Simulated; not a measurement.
**GaHO···NH$_{3}$: density, localisation and related maps**

```xyz
7

Ga   -0.6703    0.9005    0.4702
H     1.8520   -0.1970    1.3881
N     2.0625   -0.1818    0.3952
H     1.3354   -0.6501   -0.1449
H     2.2026    0.7715    0.0759
O    -0.6836   -0.5728   -0.6168
H    -1.4576   -0.9170   -1.0737
```

Method: RKS PBE0/def2-SVP.

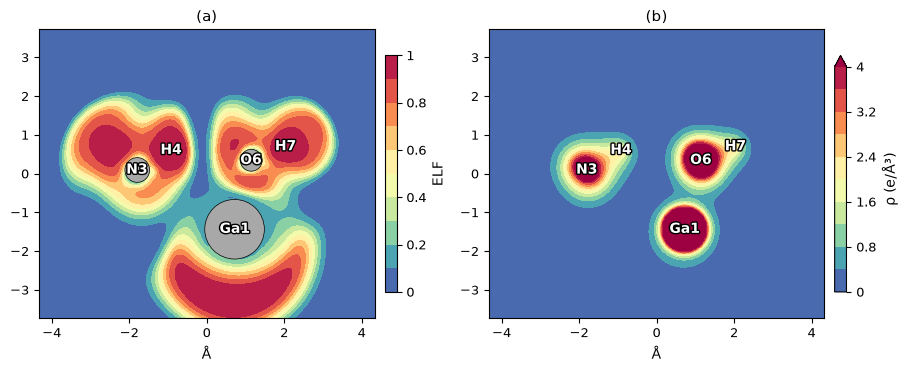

Figure 1. (a) ELF; (b) total electron density on the plane of atoms Ga1, O6 and H7. Grey discs cover the atomic cores in the ELF map.

Q: Describe what can be read from this map.

A: The section cuts through Ga, N, H and O sites. Ga1···N3 (2.94 Å): the density falls to about 0.11 e/Å³ on the way; the ELF dips to about 0.10 between them. Ga–O (1.83 Å): ρ at the midpoint is about 0.77 e/Å³; the ELF peaks at about 0.85 in the valence shell of O, 0.5 Å from its nucleus, and is about 0.20 at the midpoint. O–H (0.96 Å): the density is about 3.6 e/Å³ at the midpoint; the ELF climbs to about 1 towards the hydrogen, as it does in any bond to H; an ordinary covalent bond to hydrogen. N–H (1.02 Å): ρ is about 2.8 e/Å³ halfway; the ELF climbs to about 1 towards the hydrogen; an ordinary covalent bond to hydrogen. The ELF also peaks beside N3 and O6, away from the bonds: lone-pair regions.

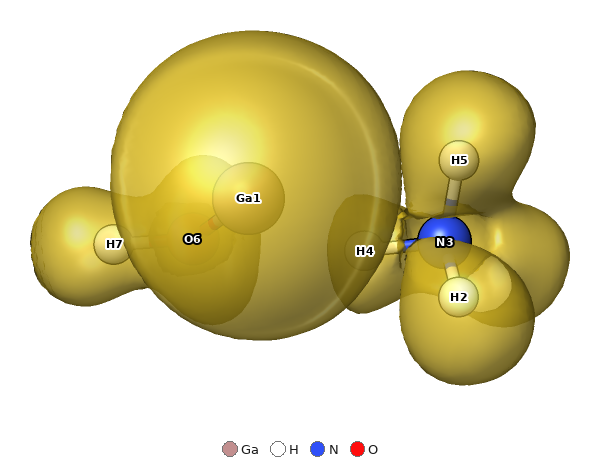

Figure 2. Isosurface of the electron localisation function at 0.75 (yellow), seen from one side. Core shells and regions of very low density are left out.

Q: Identify the bonds, lone pairs and shells in this picture.

A: The surface consists of one lobe on Ga, pointing away from the bonds (lone pairs), one joined region spread over several atoms (H, N), in which their bonds and any lone pairs are merged and one joined region spread over several atoms (H, O), in which their bonds and any lone pairs are merged.

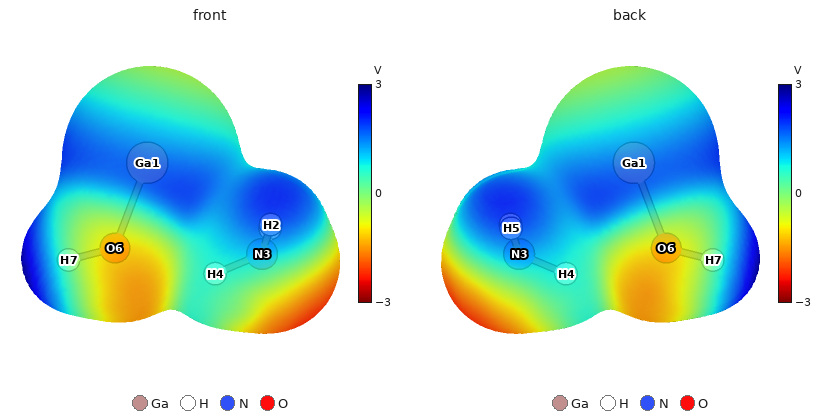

Figure 3. The molecular electrostatic potential painted on the density surface at 0.004 e/bohr³, seen from the front and from behind; the colour scale runs from red (negative) to blue (positive).

Q: Where is the surface potential most negative and most positive?

A: The most negative region (about −2.1 V) lies over N3, the most positive (about +2.8 V) over H7. N3 is a likely acceptor of a hydrogen bond.

The PBE0/def2-SVP relaxation behind this (7 atoms in its input) took 25 s of wall time on one thread of Arm Neoverse V2, with a peak memory of 0.15 GiB. Command: `dft run input.yaml --threads 1 --pin off --max-ram 2048MiB --backend cpu --events-out ev --progress --plain --runs-dir out`. The host was shared with other jobs. The program was a development build.
